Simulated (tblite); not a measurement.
## Frequency calculation, with input and output: C$_{5}$H$_{11}$AlO$_{3}$

C$_{5}$H$_{11}$AlO$_{3}$, computed with GFN2-xTB harmonic vibrations, gas phase (tblite 0.8.0).

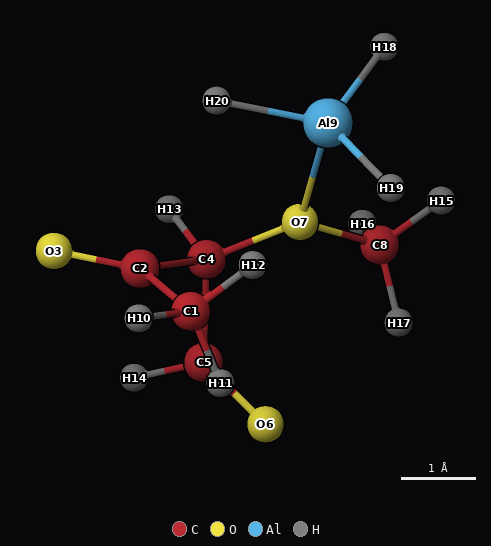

*The structure as given in the input (ball-and-stick view, seen at a tilt; atoms are numbered from 1 in the order of the input). Sticks mark near contacts.*

Bond lengths as drawn: Al–H 1.57 to 1.58 Å, Al–O 1.90 Å, C–C 1.49 to 1.57 Å, C–H 1.09 to 1.10 Å and C–O 1.20 to 1.42 Å.

**Input**
```
{"job": {"kind": "ir", "xc": "GFN2-xTB", "basis": "xTB"}, "charge": 0, "multiplicity": 1}
C      1.501087     1.312813     0.623060
C      1.643559    -0.156472     0.435201
O      2.591014    -0.821792     0.738424
C      0.491595    -0.818012    -0.403491
C      0.913604    -0.506252    -1.816799
O      0.496224     0.395169    -2.487894
O     -0.762300    -0.317942     0.006304
C     -1.822806    -0.370385    -0.936898
Al    -1.303425     0.085060     1.779392
H      2.362040     1.692679     1.166810
H      1.434146     1.793728    -0.353091
H      0.583704     1.552635     1.169471
H      0.543185    -1.901562    -0.238618
H      1.719478    -1.176386    -2.164245
H     -2.715040    -0.080330    -0.379432
H     -1.948742    -1.384458    -1.324006
H     -1.659214     0.329380    -1.757125
H     -2.575746    -0.826140     1.895459
H     -1.526676     1.639810     1.592455
H      0.029165    -0.430862     2.451986
```

The first line tells a small driver script what to run in tblite; the rest is the geometry in Å.

Launched with:
```bash
OMP_NUM_THREADS=1 python <driver script> task.json out
```

**Log**
```
mode    cm-1     km/mol
  1      42.1      3.24
  2      95.3      9.16
  3     104.5      2.49
  4     132.0      7.55
  5     150.4      4.99
  6     161.6      0.29
  7     196.5      0.23
  8     218.8      1.66
  9     235.2      3.81
 10     276.2      0.50
 11     284.9      0.91
 12     325.4      6.20
 13     400.3      1.37
 14     427.8     12.18
 15     497.2     13.19
 16     500.8     43.76
 17     518.1     25.72
 18     560.4      5.42
 19     748.2    240.77
 20     758.9    190.50
 21     778.0    211.25
 22     809.7    495.43
 23     827.3    349.84
 24     889.5     34.61
 25     907.9     11.19
 26     979.0      9.35
 27     996.3     20.79
 28    1011.9     21.08
 29    1091.4    219.84
 30    1119.7      8.64
 31    1141.7     21.25
 32    1155.9     62.47
 33    1181.4     17.61
 34    1293.7      4.68
 35    1349.4     53.83
 36    1352.0     28.61
 37    1391.6     18.19
 38    1410.8     24.32
 39    1421.7     13.84
 40    1442.0     10.11
 41    1462.5      9.29
 42    1616.6    307.06
 43    1634.7    219.53
 44    1682.7    302.26
 45    1761.3    567.63
 46    1794.9    234.46
 47    2809.2     64.32
 48    2913.0      9.17
 49    2934.7     24.72
 50    2974.8     16.25
 51    2991.3      3.89
 52    3002.9      3.28
 53    3007.2      1.42
 54    3058.2      1.84
```

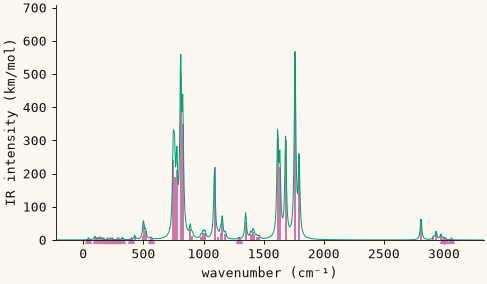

*Harmonic infrared spectrum, unscaled: sticks (degenerate modes added up, dark ones marked on the axis) with a Lorentzian envelope of 16 cm⁻¹ full width, scaled to the tallest stick.*

54 modes from 42 to 3058 cm⁻¹, none imaginary. The strongest line is at 1761 cm⁻¹ (568 km/mol).

**Summary**

```json
{"quantity": "outcome", "value": "converged"}
{"quantity": "total energy", "value": "−804.7234 eV"}
{"quantity": "zero-point energy", "value": "89.8190 kcal/mol"}
{"quantity": "hardware", "value": "1 CPU thread, shared host"}
{"quantity": "wall time", "value": "3 s"}
{"quantity": "peak memory", "value": "0.18 GiB"}
```

Hardware used: one thread of AMD EPYC. The machine was shared with other jobs.
